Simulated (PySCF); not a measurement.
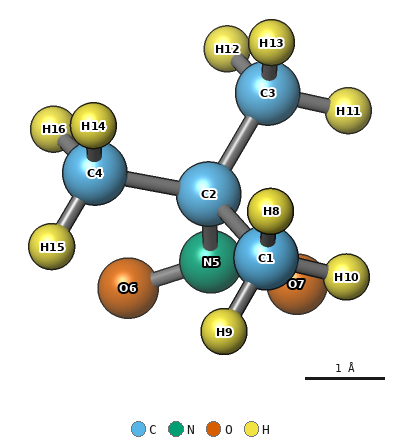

Figure 1. The structure (ball-and-stick view, seen at a tilt; atoms are numbered from 1 in the order of the input).

## Run report: C₄H₉NO₂, X-ray absorption calculation

- system: C₄H₉NO₂, SMILES CC(C)(C)[N+](=O)[O-]
- method: core-valence-separated TDA BHandHLYP/aug-pcX-1 H:pcseg-1, K edges, non-relativistic, gas phase (PySCF 2.14.0)

The geometry comes from this level: PBE0-D3(BJ)/def2-SVP.

The input
```
{"job": {"kind": "xas", "xc": "BHandHLYP", "basis": {"default": "aug-pcX-1", "H": "pcseg-1"}}, "charge": 0, "multiplicity": 1}
C     -0.806582    -0.900445    -1.160811
C     -0.006146    -0.247145    -0.039761
C      1.136026     0.599307    -0.589581
C      0.477749    -1.261101     0.978664
N     -0.967424     0.732003     0.651968
O     -1.205360     0.571913     1.824517
O     -1.427255     1.612032    -0.038291
H     -0.152626    -1.578544    -1.727833
H     -1.643794    -1.489067    -0.756627
H     -1.206620    -0.139264    -1.843646
H      0.753677     1.366521    -1.275619
H      1.687420     1.094271     0.223885
H      1.837951    -0.047930    -1.135001
H      1.151989    -1.971134     0.477469
H     -0.359446    -1.821376     1.415304
H      1.026234    -0.776541     1.797452
```

The first line tells a small driver script what to run in PySCF; the rest is the geometry in Å.

Hardware: 1 CPU thread, shared host.

Launch command:
```bash
OMP_NUM_THREADS=1 python <driver script> task.json out
```

The program's output
```
coarse grid: 13160 points
cycle   1  E = -362.4098621721  dE =  1.259e+00  |g| = 1.138e+00  |ddm| = 5.231e+00
cycle   2  E = -362.1945605841  dE =  2.153e-01  |g| = 1.698e+00  |ddm| = 2.188e+00
cycle   3  E = -362.6442658965  dE = -4.497e-01  |g| = 6.553e-02  |ddm| = 1.292e+00
cycle   4  E = -362.6450079026  dE = -7.420e-04  |g| = 4.101e-02  |ddm| = 1.447e-01
cycle   5  E = -362.6454002263  dE = -3.923e-04  |g| = 9.845e-03  |ddm| = 7.341e-02
cycle   6  E = -362.6454150137  dE = -1.479e-05  |g| = 6.191e-03  |ddm| = 1.450e-02
cycle   7  E = -362.6454217542  dE = -6.741e-06  |g| = 1.817e-03  |ddm| = 6.394e-03
final grid: 126592 points
cycle   8  E = -362.7002647338  dE = -9.035e-05  |g| = 4.946e-03  |ddm| = 7.260e-02
cycle   9  E = -362.7002608779  dE =  3.856e-06  |g| = 6.683e-03  |ddm| = 1.397e-02
cycle  10  E = -362.7002689618  dE = -8.084e-06  |g| = 1.303e-03  |ddm| = 7.054e-03
cycle  11  E = -362.7002692380  dE = -2.762e-07  |g| = 4.636e-04  |ddm| = 1.528e-03
cycle  12  E = -362.7002692790  dE = -4.093e-08  |g| = 1.409e-04  |ddm| = 6.143e-04
cycle  13  E = -362.7002692822  dE = -3.251e-09  |g| = 1.837e-05  |ddm| = 1.109e-04
cycle  14  E = -362.7002692823  dE = -1.085e-10  |g| = 1.219e-05  |ddm| = 4.331e-05
```

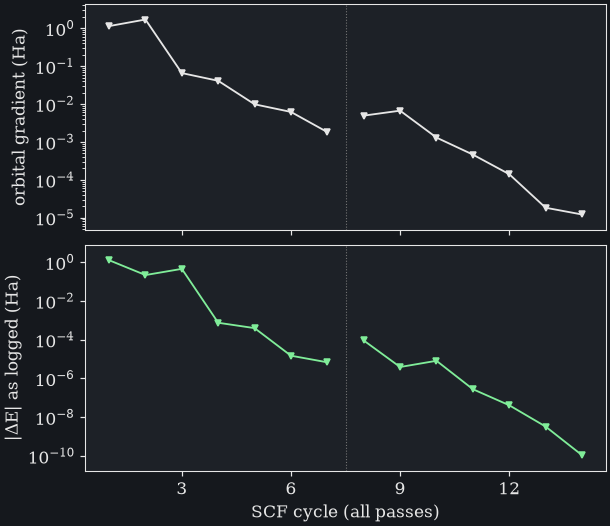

Figure 2. Convergence of the self-consistent field: orbital gradient and size of the energy change against the SCF cycle. The dotted line marks the change from a coarse to the final integration grid. The first 7 cycles use a coarse grid, the final grid takes over at cycle 8, and the field converges after 14 cycles in all.

```
converged SCF energy = -362.7002692823

C K edge
   eV          f      from atoms
  284.985   0.00875   C0 C2
  284.990   0.00820   C2 C0
  285.147   0.00011   C3
  285.650   0.01302   C3
  285.753   0.01244   C2
  285.757   0.01244   C0
  285.941   0.00000   C1
  286.272   0.02529   C3
  286.347   0.02641   C2
  286.354   0.03060   C0
  286.492   0.03096   C3
  286.697   0.02395   C2
  286.702   0.03090   C0
  286.972   0.07438   C1
  287.080   0.00284   C3
  287.236   0.00260   C2
  287.244   0.00254   C0
  287.523   0.00441   C3
  287.534   0.00833   C3
  287.573   0.00677   C2

N K edge
   eV          f      from atoms
  400.107   0.07839   N4
  407.154   0.03274   N4
  407.835   0.00594   N4
  408.511   0.00035   N4
  408.646   0.00157   N4
  408.939   0.01097   N4
  409.341   0.00140   N4
  409.399   0.00000   N4

O K edge
   eV          f      from atoms
  528.938   0.04263   O5
  528.989   0.04332   O6
  534.773   0.00088   O6
  534.808   0.00154   O5
  535.522   0.00561   O6
  535.607   0.00124   O6
  535.616   0.00606   O5
  535.715   0.00172   O5
  535.782   0.00188   O6
  535.896   0.00131   O5
  536.297   0.01283   O6
  536.343   0.01647   O5
```

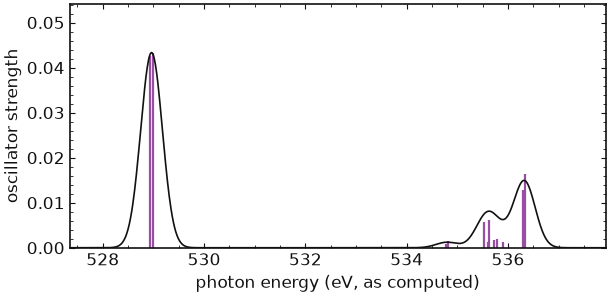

Figure 3. Core excitations at the O K edge, with a Gaussian envelope of 0.5 eV full width. The first lies at 528.94 eV, the strongest at 528.99 eV (f = 0.043).

Summary

- outcome: converged
- total energy: −362.700269 hartree
- HOMO: −10.28 eV
- LUMO: −0.47 eV
- dipole moment: 4.03 D
- wall time: 32 s
- peak memory: 1.1 GiB

Hardware used: one thread of Intel Xeon Platinum 8559C. The machine was shared with other jobs.
